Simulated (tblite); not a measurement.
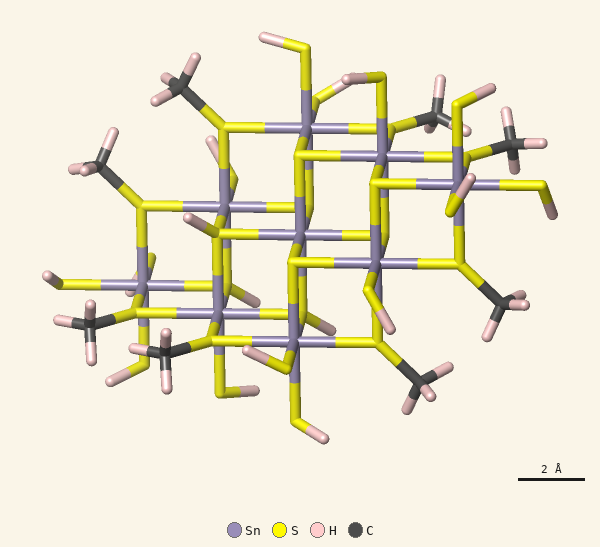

*The starting structure (stick view, seen at a tilt). Sticks mark near contacts.*

Bond lengths as drawn: C–H 1.10 to 1.12 Å, C–S 1.80 to 1.81 Å, H–S 1.36 to 1.38 Å and S–Sn 2.57 to 2.58 Å.

## Run report: C8H41S30Sn9 (charge +1), geometry relaxation (part 1 of 3)

System: C8H41S30Sn9, charge +1.
Method: GFN1-xTB geometry optimisation, gas phase (tblite 0.8.0).

**Input file**
```
{"job": {"kind": "relax", "xc": "GFN1-xTB", "basis": "xTB"}, "charge": 1, "multiplicity": 1}
Sn    -3.588900     0.056900     0.015600
Sn    -5.422000    -3.099700     0.010300
Sn     3.711400     0.056400     0.018200
Sn     0.055500     0.063100     0.011000
Sn     1.880200    -3.103500     0.020600
Sn    -1.772100    -3.102800     0.014600
Sn     5.531300     3.221400     0.013900
Sn     1.884600     3.222400     0.018700
Sn    -1.766100     3.217600     0.016800
S     -5.421600     1.111500    -1.461200
S     -3.595900    -2.049900    -1.464900
S     -3.596300     2.164000     1.497200
S     -5.422200    -0.994300     1.502200
S     -1.766600     1.111700    -1.465500
S     -1.771000    -0.989900     1.497400
S     -7.245700    -2.048100    -1.456500
S     -5.418400    -5.207800    -1.461900
S     -3.594900    -4.159400     1.496200
S     -7.244400    -4.154200     1.499700
S      5.534000     1.113200    -1.460100
S      1.878900     1.116100    -1.461300
S      3.705300    -2.047200    -1.463000
S      3.709600     2.170600     1.503800
S      5.527000    -0.999300     1.495700
S      1.881700    -0.992400     1.498100
S      0.050100    -2.049600    -1.460300
S      0.056900     2.168300     1.496500
S      1.880600    -5.209100    -1.461600
S      3.706800    -4.155600     1.495200
S      0.057300    -4.155600     1.500600
S     -1.765200    -5.209100    -1.463900
S      7.354300     2.167300     1.497400
S      7.355200     4.273400    -1.464700
S      3.708300     4.272000    -1.459100
S      5.532400     5.328800     1.493900
S      0.056700     4.275500    -1.465700
S      1.880400     5.327100     1.493100
S     -3.592900     4.275800    -1.465400
S     -1.767700     5.323100     1.497100
H      7.992700     3.304000     1.920600
H      6.172400    -1.767600     0.567000
H     -7.879200    -3.188900    -1.881300
H     -6.055200     1.883600    -0.532400
H      5.533800     6.293000     0.524400
H     -6.587700    -4.180200     2.700000
H     -5.420700    -6.174500    -0.495200
H      7.047400     3.693700    -2.665000
H      3.231000    -5.397600    -1.594300
H     -1.767200    -4.623900    -2.701200
H     -2.932100     5.399800    -1.878100
H      1.880300     4.734300     2.739000
H      3.053000    -4.180600     2.697300
H     -2.938400     5.129200     2.183600
C      6.436900     0.585900    -2.940300
H      6.072100     1.149600    -3.817600
H      6.284200    -0.495800    -3.099900
H      7.528700     0.783200    -2.797900
C      0.058900     5.330700    -2.938000
H     -0.735000     4.979600    -3.631200
H      1.043300     5.259900    -3.438600
H     -0.144300     6.375300    -2.641200
C     -6.324000    -0.470400     2.969800
H     -7.369700    -0.841700     2.915600
H     -6.333300     0.641300     3.029100
H     -5.830700    -0.880800     3.878100
C      3.701300     5.324900    -2.936000
H      3.365300     4.735800    -3.812700
H      4.736000     5.696100    -3.118500
H      3.018200     6.176900    -2.784600
C      0.053500    -5.209100     2.977600
H      0.564500    -6.168400     2.746400
H     -0.991400    -5.411100     3.284700
H      0.594600    -4.690100     3.797900
C     -3.593400    -5.200800     2.973200
H     -3.079800    -6.164100     2.739400
H     -4.632300    -5.409000     3.281500
H     -3.059400    -4.689400     3.794400
C      4.615900    -2.571500    -2.931900
H      4.677500    -1.732300    -3.656900
H      4.084600    -3.429200    -3.411800
H      5.637100    -2.890400    -2.647800
C     -4.507100     2.688300     2.973700
H     -4.087300     3.651400     3.343800
H     -4.405800     1.918400     3.761900
H     -5.583300     2.827900     2.719100
H      0.053100    -2.042500    -2.831000
H     -1.767500    -0.996800     2.867500
H     -3.598400    -2.046300    -2.833900
```

The first line tells a small driver script what to run in tblite; the rest is the geometry in Å.

Launch command:
```bash
OMP_NUM_THREADS=8 python <driver script> task.json out
```

**Output**
```
step      E/eV     max force
  0   -4708.48796    2.581
  1   -4709.62009    2.178
  2   -4710.65567    1.261
  3   -4711.08485    1.234
  4   -4711.66687    1.088
  5   -4711.90931    0.987
  6   -4712.54405    1.229
  7   -4712.79631    1.035
  8   -4713.05286    0.820
  9   -4713.18861    0.707
 10   -4713.37373    0.643
 11   -4713.49453    0.582
 12   -4713.58222    0.620
 13   -4713.67179    0.584
 14   -4713.77093    0.391
 15   -4713.86754    0.392
 16   -4713.95637    0.454
 17   -4714.03515    0.464
 18   -4714.11648    0.515
 19   -4714.19669    0.436
 20   -4714.26233    0.375
 21   -4714.32432    0.398
 22   -4714.38549    0.342
 23   -4714.43712    0.284
 24   -4714.48272    0.396
 25   -4714.52757    0.392
 26   -4714.57268    0.323
 27   -4714.61450    0.265
 28   -4714.64875    0.230
 29   -4714.68153    0.291
 30   -4714.72391    0.471
 31   -4714.77924    0.528
 32   -4714.84319    0.396
 33   -4714.90795    0.394
 34   -4714.96964    0.377
 35   -4715.02838    0.419
 36   -4715.07451    0.385
 37   -4715.12691    0.359
 38   -4715.17213    0.293
 39   -4715.25697    0.304
 40   -4715.29160    0.323
 41   -4715.36435    0.354
 42   -4715.41838    0.412
 43   -4715.49679    0.456
 44   -4715.57107    0.432
 45   -4715.64040    0.413
 46   -4715.66698    0.500
 47   -4715.74052    0.352
 48   -4715.79122    0.325
 49   -4715.87544    0.301
 50   -4715.92311    0.309
 51   -4715.98636    0.421
 52   -4716.05726    0.558
 53   -4716.13974    0.469
 54   -4716.21331    0.516
 55   -4716.26951    0.455
 56   -4716.32978    0.527
 57   -4716.37502    0.365
 58   -4716.43056    0.258
 59   -4716.45466    0.281
 60   -4716.50390    0.296
 61   -4716.53941    0.305
 62   -4716.57852    0.363
 63   -4716.61429    0.292
 64   -4716.64937    0.414
 65   -4716.68286    0.410
 66   -4716.71392    0.300
 67   -4716.74856    0.270
 68   -4716.76775    0.212
 69   -4716.79249    0.221
 70   -4716.81284    0.213
 71   -4716.83678    0.229
 72   -4716.86306    0.272
 73   -4716.88968    0.281
 74   -4716.91265    0.217
 75   -4716.93067    0.265
 76   -4716.95032    0.213
 77   -4716.97461    0.303
 78   -4717.00917    0.322
 79   -4717.03613    0.282
 80   -4717.06781    0.244
 81   -4717.09520    0.209
 82   -4717.12221    0.240
 83   -4717.13763    0.459
 84   -4717.15968    0.425
 85   -4717.18469    0.236
 86   -4717.20767    0.155
 87   -4717.23271    0.176
 88   -4717.25344    0.232
 89   -4717.27799    0.245
 90   -4717.30606    0.235
 91   -4717.33000    0.278
 92   -4717.34583    0.325
 93   -4717.36378    0.242
 94   -4717.38023    0.215
 95   -4717.39930    0.198
 96   -4717.41195    0.199
 97   -4717.42659    0.170
 98   -4717.43699    0.135
 99   -4717.44674    0.170
100   -4717.45656    0.140
101   -4717.46597    0.168
102   -4717.47467    0.150
103   -4717.48348    0.152
104   -4717.49531    0.162
105   -4717.50377    0.132
106   -4717.51471    0.143
107   -4717.52369    0.144
108   -4717.53221    0.121
109   -4717.53931    0.104
110   -4717.54526    0.110
111   -4717.55019    0.135
112   -4717.55477    0.124
113   -4717.55961    0.104
114   -4717.56514    0.110
115   -4717.56847    0.108
116   -4717.57262    0.083
117   -4717.57600    0.080
118   -4717.57920    0.069
119   -4717.58183    0.069
120   -4717.58419    0.061
121   -4717.58637    0.059
122   -4717.58846    0.071
123   -4717.59038    0.074
124   -4717.59236    0.070
125   -4717.59466    0.057
126   -4717.59700    0.059
127   -4717.59918    0.060
128   -4717.60121    0.063
129   -4717.60299    0.056
130   -4717.60478    0.054
131   -4717.60666    0.056
132   -4717.60870    0.061
133   -4717.61079    0.068
134   -4717.61277    0.059
135   -4717.61447    0.062
136   -4717.61591    0.057
137   -4717.61716    0.044
138   -4717.61825    0.038
139   -4717.61919    0.040
140   -4717.62001    0.060
141   -4717.62088    0.043
142   -4717.62190    0.040
143   -4717.62302    0.037
144   -4717.62384    0.037
145   -4717.62486    0.039
146   -4717.62582    0.041
147   -4717.62673    0.034
148   -4717.62748    0.040
149   -4717.62822    0.040
150   -4717.62905    0.036
151   -4717.62999    0.042
152   -4717.63089    0.045
153   -4717.63165    0.043
154   -4717.63233    0.039
155   -4717.63304    0.031
156   -4717.63383    0.032
157   -4717.63457    0.043
158   -4717.63521    0.043
159   -4717.63592    0.041
160   -4717.63659    0.036
161   -4717.63719    0.031
162   -4717.63776    0.034
163   -4717.63836    0.034
164   -4717.63900    0.030
165   -4717.63962    0.036
166   -4717.64024    0.039
167   -4717.64092    0.036
168   -4717.64168    0.036
169   -4717.64248    0.040
170   -4717.64312    0.043
171   -4717.64378    0.041
172   -4717.64435    0.032
173   -4717.64515    0.034
174   -4717.64571    0.045
175   -4717.64675    0.056
176   -4717.64777    0.049
177   -4717.64888    0.046
178   -4717.64977    0.050
179   -4717.65044    0.066
180   -4717.65123    0.045
181   -4717.65216    0.034
182   -4717.65308    0.041
183   -4717.65403    0.050
184   -4717.65512    0.057
185   -4717.65629    0.051
186   -4717.65753    0.047
187   -4717.65884    0.049
188   -4717.66006    0.109
189   -4717.66060    0.138
190   -4717.66218    0.051
191   -4717.66320    0.083
192   -4717.66425    0.085
193   -4717.66537    0.082
194   -4717.66690    0.080
195   -4717.66855    0.078
196   -4717.66987    0.088
197   -4717.66953    0.249
198   -4717.67184    0.045
199   -4717.67281    0.042
200   -4717.67624    0.062
201   -4717.67775    0.095
202   -4717.68074    0.138
203   -4717.68301    0.070
204   -4717.68452    0.182
205   -4717.68648    0.052
206   -4717.68821    0.057
207   -4717.69072    0.068
208   -4717.69182    0.055
209   -4717.69325    0.050
210   -4717.69440    0.052
211   -4717.69587    0.051
212   -4717.69737    0.054
213   -4717.69893    0.049
214   -4717.70000    0.078
215   -4717.70094    0.041
216   -4717.70180    0.038
217   -4717.70272    0.042
218   -4717.70359    0.039
219   -4717.70456    0.036
220   -4717.70554    0.040
221   -4717.70660    0.055
222   -4717.70772    0.049
223   -4717.70893    0.050
224   -4717.71008    0.059
225   -4717.71109    0.056
226   -4717.71193    0.057
227   -4717.71273    0.045
228   -4717.71349    0.042
229   -4717.71436    0.039
230   -4717.71516    0.044
231   -4717.71592    0.041
232   -4717.71660    0.031
233   -4717.71726    0.033
234   -4717.71787    0.035
235   -4717.71844    0.039
236   -4717.71895    0.030
237   -4717.71946    0.028
238   -4717.71996    0.031
239   -4717.72044    0.033
240   -4717.72099    0.030
241   -4717.72155    0.036
242   -4717.72207    0.034
243   -4717.72248    0.032
244   -4717.72280    0.027
245   -4717.72307    0.023
246   -4717.72334    0.029
247   -4717.72361    0.028
248   -4717.72386    0.028
249   -4717.72410    0.023
250   -4717.72434    0.021
251   -4717.72461    0.022
252   -4717.72490    0.026
253   -4717.72519    0.026
254   -4717.72548    0.024
255   -4717.72575    0.022
256   -4717.72602    0.025
257   -4717.72633    0.030
258   -4717.72668    0.034
259   -4717.72704    0.029
260   -4717.72735    0.022
261   -4717.72761    0.019
```

Run time: the GFN1-xTB geometry optimisation behind this (88 atoms in its input) took 89 s of wall time on 8 threads of Arm Neoverse V2, with a peak memory of 0.17 GiB. The host was shared with other jobs, which can slow a run.
